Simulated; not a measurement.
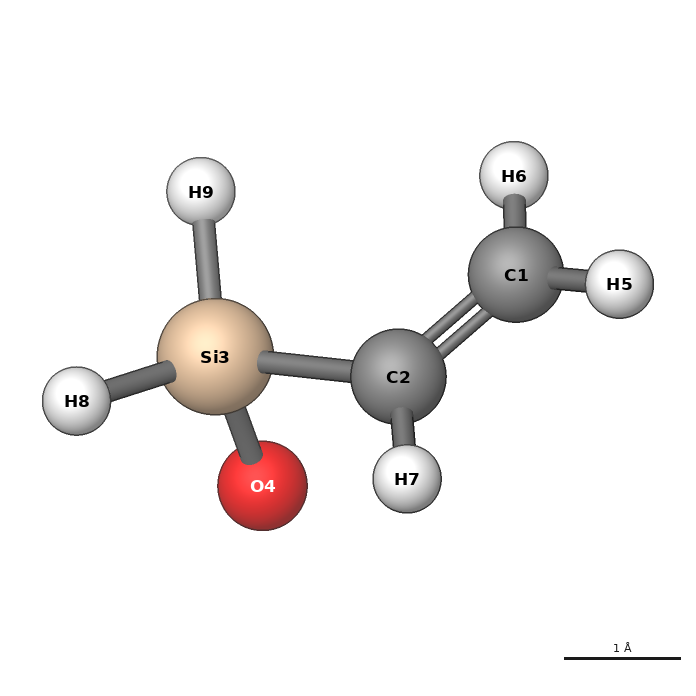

The atoms are numbered. State: neutral, doublet. The geometry was computed by an optimisation with PBE-D4/def2-SVP. No frequency run is at hand to confirm it as a minimum.

Give these bond angles: C2–C1–H5, C2–C1–H6, C1–C2–Si3, C1–C2–H7, Si3–C2–H7, C2–Si3–O4, C2–Si3–H8, C2–Si3–H9, O4–Si3–H8, O4–Si3–H9.

```json
{"angle": "C2–C1–H5", "degrees": "121.5"}
{"angle": "C2–C1–H6", "degrees": "122.3"}
{"angle": "C1–C2–Si3", "degrees": "122.2"}
{"angle": "C1–C2–H7", "degrees": "120.6"}
{"angle": "Si3–C2–H7", "degrees": "117.1"}
{"angle": "C2–Si3–O4", "degrees": "96.7"}
{"angle": "C2–Si3–H8", "degrees": "109.8"}
{"angle": "C2–Si3–H9", "degrees": "109.1"}
{"angle": "O4–Si3–H8", "degrees": "114.1"}
{"angle": "O4–Si3–H9", "degrees": "115.9"}
```

Run time: the run behind this (9 atoms in its input) took 25 s of wall time on 4 threads of Arm Neoverse V1. The host was shared, and the program was a development build.
